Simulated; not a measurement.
# Sb monolayer: phonons and vibrational spectra

Aim: the phonons of Sb monolayer at a cell relaxed beforehand at this level. After the zone centre comes a 3×3×1 q mesh on a 9×9×1 k mesh.

Method: DFT PBE, scalar-relativistic, plane waves, PAW.

### 1. The starting structure

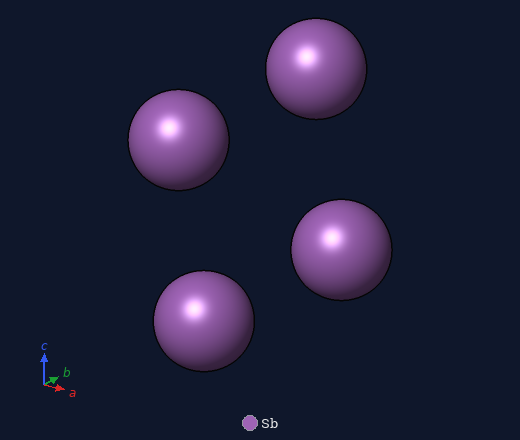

Start, viewed slightly off an axis; antimony purple. 1×2×1 cells are drawn.

The cell holds 2 atoms: 2 Sb. Its edges and angles: a = 4.123 Å, b = 4.123 Å, c = 27.080 Å, α = 90.0°, β = 90.0°, γ = 120.0°. Vacuum lies along c.

### 2. Zone-centre response

The cell comes from relaxations at this level that are not shown. The zone centre comes first: it holds the modes that light can see, as far as symmetry allows. The response to a homogeneous field gives the Born charges and the dielectric tensor, and its change with displacement the Raman tensors.

File input.yaml:

```yaml
crystal:
  lattice:
    - [4.1231052764, 0.0, 0.0]
    - [-2.0615526382, 3.5707139118, 0.0]
    - [0.0, 0.0, 27.08]
  atoms:
    - { symbol: Sb, position: [0.3333333333, 0.6666666667, 0.3994385647] }
    - { symbol: Sb, position: [0.6666666667, 0.3333333333, 0.3391138725] }
  periodic: [true, true, false]
kpoints:
  mp_grid: { grid: [9, 9, 1] }
hamiltonian:
  xc: pbe
scf:
  occupations: { method: fixed }
output:
  eigenvalues: true
phonons:
  method: dfpt
  dielectric: true
  raman: true
```

Command:

```console
> dft run input.yaml --threads 8 --pin off --max-ram 14336MiB --backend cpu --events-out ev --progress --plain --runs-dir out
```

Numbers of over 12 decimals in the logs are rounded to 6 here.

The log of the run:

```text
Warning: phonons.dielectric: true without phonons.rigid_motions: the static dielectric tensor ε⁰ will be withheld (ε∞, Z* and the rows of modes are given); for a crystal or a slab, whose only rigid motions are the translations, set phonons.rigid_motions: translations
Warning: crystal.symmetry: narrowed to the stabiliser of the run's FFT grids — unitary ops 12 → 6. A phonons.method: dfpt run fills in the rows of the dynamical matrix that it does not solve by its symmetry operations, which is exact only for operations that map its FFT grids onto themselves: filled in by any other, the frequencies could depend on the order in which like atoms are typed, or, by more than the grids' own error, on where the crystal sits among the grids' points. Excluded: 6 operations. The run can therefore solve more perturbations, solve them on more k-points, or both, and cost more. [rest of the remark cut]
Engine: dft, aarch64-unknown-linux-gnu
Pseudopotentials: kind: paw
Pseudopotential: Sb, paw, valence charge 15, recommended cutoff 420 eV (normal), Sb.paw
Functional definition: PBE
  parameter kappa = 0.804
  parameter beta = 0.066725
  exchange = pbe_x(kappa = kappa, mu = beta*pi^2/3)
  correlation = pbe_c(beta = beta)
Crystal: 2 atoms, lattice volume = 398.683 Å³
Basis set: ecut = 420 eV, 7687 PW (Γ), exchange–correlation on 60×60×384 points (8 copies of the dense FFT grid, shifted against one another)
Bands: 19, of which v1, the nominal top of the filled ones, is band 15 counted from 1 (14 counted from 0)
Symmetry: 12 space group operations
k-points: 25 of 81 (irreducible under 2 space group operations, time reversal used)
Non-local potential: Sb, projectors of the file, l = 0: 2, l = 1: 2, l = 2: 2, l = 3: 2
PAW form: soft (Blöchl's): semilocal exchange-correlation on the pseudo side does not see the compensation charge
PAW one-centre angular grid: Sb, 590 points (default); XC on 64 Gauss nodes
Initial density: superposition of atomic densities (neutral atoms: chi_scale 0, normalization atom), corrected by the library's trained network
Initial wavefunctions: pseudopotential atomic-orbital guess
Functional: x = pbe(κ = 0.804, μ = 0.219515), c = pbe(β = 0.066725)
SCF iter   1: F=—  HF=-12968.820832 eV  |F-HF|=—  |Δ(HF+E_count)|=         —  Δρ=6.48e-4  dr2=3.35e-3  ethr=1.77e-3  ⟨swp⟩=7.4  Hψ=2502  notcnv=0  defer=42
preconditioner: auto → Resta (q_TF=auto, 1.773 Å⁻¹)  ε∞=1.6  [insulator: Δε(μ)=1.331 eV  Ē_g=7.877 eV  n_scr=20 (ndim 8)  ℏωp=5.9 eV  f_vac=0.777  ε∞_Penn≈1.6  vacuum switching on, ρ_ref=4.5e-3 e/Å³]
SCF iter   2: F=—  HF=-12968.820509 eV  |F-HF|=—  |Δ(HF+E_count)|=   3.23e-4  Δρ=3.53e-4  dr2=8.06e-4  ethr=1.12e-5  ⟨swp⟩=4.3  Hψ=1388  notcnv=0  defer=49
SCF iter   3: F=—  HF=-12968.821364 eV  |F-HF|=—  |Δ(HF+E_count)|=   8.55e-4  Δρ=9.95e-5  dr2=3.53e-5  ethr=2.69e-6  ⟨swp⟩=3.2  Hψ=1039  notcnv=0  defer=49
SCF iter   4: F=—  HF=-12968.821383 eV  |F-HF|=—  |Δ(HF+E_count)|=   1.90e-5  Δρ=2.61e-5  dr2=3.43e-6  ethr=1.18e-7  ⟨swp⟩=3.0  Hψ=953  notcnv=0  defer=47
SCF iter   5: F=—  HF=-12968.821391 eV  |F-HF|=—  |Δ(HF+E_count)|=   7.89e-6  Δρ=5.48e-6  dr2=1.55e-7  ethr=1.14e-8  ⟨swp⟩=3.1  Hψ=759  notcnv=0  defer=46
SCF iter   6: F=—  HF=-12968.821427 eV  |F-HF|=—  |Δ(HF+E_count)|=   3.61e-5  Δρ=1.25e-6  dr2=8.50e-9  ethr=5.16e-10  ⟨swp⟩=3.3  Hψ=977  notcnv=0  defer=40
SCF iter   7: F=—  HF=-12968.821427 eV  |F-HF|=—  |Δ(HF+E_count)|=   3.36e-8  Δρ=1.65e-7  dr2=1.02e-10  ethr=2.83e-11  ⟨swp⟩=3.2  Hψ=881  notcnv=0  defer=39
SCF iter   8: F=-12968.821427 eV  HF=-12968.821427 eV  |F-HF|=7.28e-12  |Δ(HF+E_count)|=  2.95e-10  Δρ=3.41e-8  dr2=2.95e-12  ethr=1.00e-12  ⟨swp⟩=24.2  Hψ=4763  notcnv=0
SCF 1 converged in 8 iterations: F = -12968.821427 eV  dr2 = 2.95e-12
  greatest PAW one-centre occupation: 0.996 electrons in one spin orbital (limit 2), on the Sb atom at site 1 (counted from 0), in its partial waves of l = 2
NSCF: frozen V_eff on 2 k-points
DFPT response loops at Γ: preconditioner auto → none (the input reference at scf.mixing.eps_inf says where Resta's filter doesn't serve); β = 0.50; Broyden in place of MSR1
── the response to a field inside a basis, on 14×14×2 k-points: an SCF that follows is theirs, and a resumed run solves both again ──
Bands: 16, of which v1, the nominal top of the filled ones, is band 15 counted from 1 (14 counted from 0)
k-points: 105
Initial density: handed on by an earlier stage of this run
Initial wavefunctions: pseudopotential atomic-orbital guess (no wavefunctions were taken with the density)
Eigensolver: Dense (105 Hₖ)
SCF iter   1: F=—  HF=-12968.820953 eV  |F-HF|=—  |Δ(HF+E_count)|=         —  Δρ=3.83e-5  dr2=4.43e-6  ethr=1.00e-1
preconditioner: auto → Resta (q_TF=auto, 1.773 Å⁻¹)  ε∞=1.9  [insulator: Δε(μ)=1.323 eV  Ē_g=6.317 eV  n_scr=20 (ndim 8)  ℏωp=5.9 eV  f_vac=0.776  ε∞_Penn≈1.9  vacuum switching on, ρ_ref=2.9e-3 e/Å³]
SCF iter   2: F=—  HF=-12968.820954 eV  |F-HF|=—  |Δ(HF+E_count)|=   1.00e-6  Δρ=1.97e-5  dr2=1.12e-6  ethr=1.48e-8
SCF iter   3: F=—  HF=-12968.820955 eV  |F-HF|=—  |Δ(HF+E_count)|=   5.92e-7  Δρ=2.25e-6  dr2=2.25e-8  ethr=3.74e-9
SCF iter   4: F=—  HF=-12968.820955 eV  |F-HF|=—  |Δ(HF+E_count)|=   4.43e-9  Δρ=5.82e-7  dr2=1.35e-9  ethr=7.51e-11
SCF iter   5: F=-12968.820955 eV  HF=-12968.820955 eV  |F-HF|=6.91e-11  |Δ(HF+E_count)|=   1.03e-9  Δρ=1.34e-7  dr2=7.21e-11  ethr=4.49e-12
SCF 1 converged in 5 iterations: F = -12968.820955 eV  dr2 = 7.21e-11
  greatest PAW one-centre occupation: 0.996 electrons in one spin orbital (limit 2), on the Sb atom at site 0 (counted from 0), in its partial waves of l = 2
DFPT response loops at Γ: mixed as the last ones told, above
DFPT response loops at Γ: mixed as the last ones told, above
SCF converged after 8 iterations
Free energy (F): -12968.821427 eV
Harris-Foulkes:  -12968.821427 eV  (|F-HF|=7.28e-12)
Internal energy: -12968.821427 eV  (E = F + TS)
E sigma→0 (E₀):  -12968.821427 eV
Fermi energy:    -4.845333 eV
--- Per-component energies (eV) ---
  E_band       = -757.886151
  E_kinetic    = 412.480155
  E_local      = -34710.740392  (includes V_loc(G=0)·N_el)
  E_nonlocal   = 724.198624
  E_hartree    = 16997.752262
  E_xc         = -275.698303
  E_vxc        = -190.742816  (∫ρ·V_xc dr)
  E_paw        = -9150.502570  (= ΣΔE_a)
  E_vpaw       = -988.586191  (= ΣTr[D̂ρ^β])
  E_aug_tail   = -0.000003  (compensation charges beyond the density's cutoff)
  E_ewald      = 13033.688799
  E_smearing   = -0.000000  (= −TS)
  E_closure    = 0.000000  (closes the sum)
  Σ components = -12968.821427   (vs F -12968.821427, Δ=0.00e0)
--- Band table (eV; the first three rows and the last of 25) ---
  k-point 0: bands = [... 11 lower, -11.1337, -5.4164, -4.8453, -4.8453, -3.2611, -2.0511, -2.0511, -0.5316]
  k-point 1: bands = [... 11 lower, -11.1343, -5.9179, -5.3659, -5.1252, -2.7635, -2.0004, -1.7851, -0.3602]
  k-point 2: bands = [... 11 lower, -11.2449, -7.1996, -5.6556, -5.3333, -3.3570, -1.4004 (-1.4004°), -1.3457, -0.0380]
  k-point 24: bands = [... 11 lower, -12.0006, -7.5003, -7.4739, -5.6643, -2.5206, -2.3298, -0.9944, 0.9634]
  ° read free of the cell's end (the report's vacuum.weakly_bound_levels)
--- Phonons (Γ-DFPT): 4 representative perturbations + reference, on 25 of 81 k-points (Σ response iterations 17) ---
  ASR residual: 2.725e-5 → 0.000e0 eV/Å²; symmetrization residual: 4.503e-5 eV/Å²
  The last average, over the group as it would stand without the narrowing to the FFT grids, took up to 1.776e-15 eV/Å² of the zone centre's force constants
  ASR residual per site (eV/Å²): 2.61e-5 2.72e-5
  Γ frequencies (cm⁻¹): 0.00 0.00 0.00 158.96 158.96 198.40
  ε∞ (high-frequency dielectric tensor):
        3.587331    -0.000000     0.000000
       -0.000000     3.587331    -0.000000
        0.000000    -0.000000     1.167011
  α∞ (the layer's polarisability for a field applied outside it; Å, Gaussian; ε∞ is over the cell's 27.080 Å):
        5.575590    -0.000000     0.000000
       -0.000000     5.575590    -0.000000
        0.000000    -0.000000     0.359902
  ε⁰ (static dielectric tensor): not given — the deck does not say what the cell's rigid motions are, and on a molecule in a box or a wire the rigid rotations would enter the sum over the modes at Γ. For a crystal or a slab, whose only rigid motions are the translations, set phonons.rigid_motions: translations.
  Born effective charges Z* (e; rows j = field, columns β = displacement):
    site 0:
         0.00000    0.00000    0.00000
        -0.00000    0.00000    0.00000
         0.00000    0.00000    0.00000
    site 1:
         0.00000    0.00000   -0.00000
         0.00000   -0.00000   -0.00000
        -0.00000   -0.00000    0.00000
  Z* charge neutrality: 7.260e-3 e pre-enforcement
  solved inside a basis spanned on kpoints, on 14×14×2 k-points transformed towards the longest dipole: ε∞ is read to err by 1.5e-2, Z* by 2.0e-2 e (field_mesh: kpoints solves on kpoints)
  Raman tensors (in the event stream and the table raman_tensors.tsv): an entry may err by 5.9e-1 Å², one of the second-order susceptibility by 1.0e-19 pm/V (basis, points and sum rule); their sum over the sites missed zero by 1.421e-14 Å² ahead of its enforcement
  optical modes at Γ without the LO–TO term, one row a degenerate level:
      ω (cm⁻¹)  modes    IR ((D/Å)²/amu)  static Raman (Å⁴/amu)  depolarisation
        158.96      2             0.0000              1099.3898           0.750
        198.40      1             0.0000              1387.3653           0.119
```

Elapsed: 5 min, on 8 threads of Arm Neoverse V1, shared host; peak memory 3.5 GiB.

Numbers from this step:

```
gap on the k-mesh                                       : 1.312 eV
sum-rule residual before enforcement                    : 2.72e-5 eV/Å²
miss of the charge sum rule                             : 0.007260 e
estimated error of the dielectric tensor                : 0.01498
estimated error of the Born charges                     : 0.02045 e
point group                                             : -3m
area per atom                                           : 7.361 Å²
highest optical mode at the zone centre (no LO-TO term) : 198.4 cm⁻¹
lowest optical zone-centre mode                         : 159.0 cm⁻¹
largest Born charge (third of the trace)                : 0 e
```

Patterns of degenerate modes are one choice out of their space. Modes at Γ:

```tsv
mode	frequency (cm⁻¹)	symmetry
1	0.0	acoustic
2	0.0	acoustic
3	0.0	acoustic
4	159.0	Eg
5	159.0	Eg
6	198.4	A1g
```

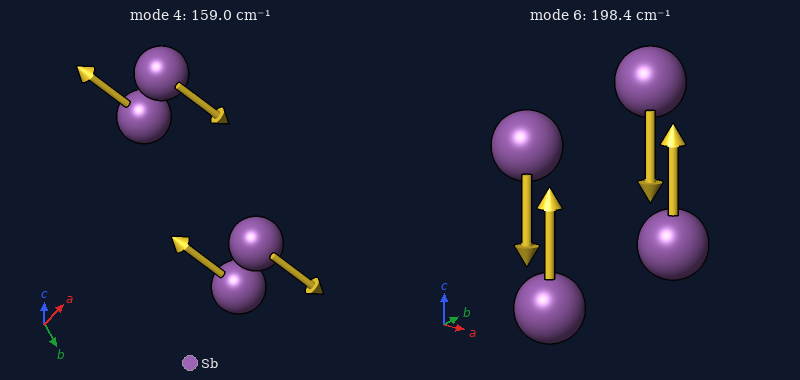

Displacement patterns of modes 4 and 6 at Γ; arrows are exaggerated. 1×2×1 cells are drawn.

High-frequency dielectric tensor, averaged over the cell of height 27.1 Å or as lengthened by the program, vacuum included. Tensor:

```tsv
	x	y	z
x	3.587	0	0
y	0	3.587	0
z	0	0	1.167
```

The Born charge (rows field, columns displacement) vanishes on all sites.

Activity x (w_L - w)^4 (n + 1)/w, 532 nm, 300 K; the tensors are static ones, while 532 nm light lies above the computed direct gap, where resonance would change the heights. Lines of the Raman spectrum (strongest = 100):

```tsv
position (cm⁻¹)	label	relative intensity
159	Eg	100
198	A1g	87
```

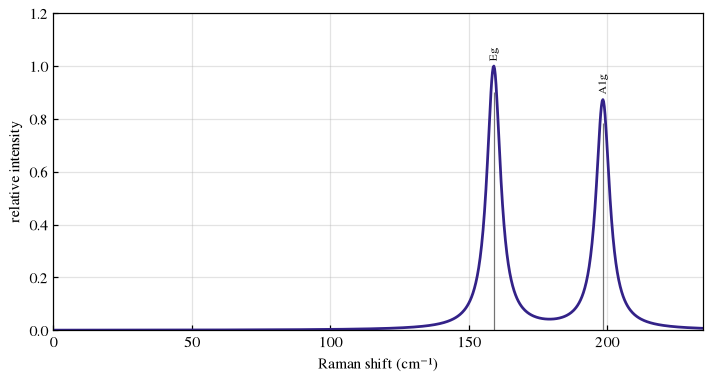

The Raman spectrum, broadened with Lorentzians of width 6 cm⁻¹; bars mark the lines.

Before it was imposed, the acoustic sum rule was missed by 2.7e-5 eV/Å² and the charge sum rule by 0.0073 e. Small misses are needed for a sound result but don't prove that mesh and cutoff are converged. The lowest optical mode is real, 159 cm⁻¹.

(Part 1 of 2 ends here.)

[Logs are printed without paths, hosts, clocks, repeated set-up lines and the standing remarks that a program may print on its own settings, such as how far it seeks lower states.]

[Hosts, paths, dates, database ids (printed as entryN), source tags and the programs' standing remarks are cut or masked in the printed files.]
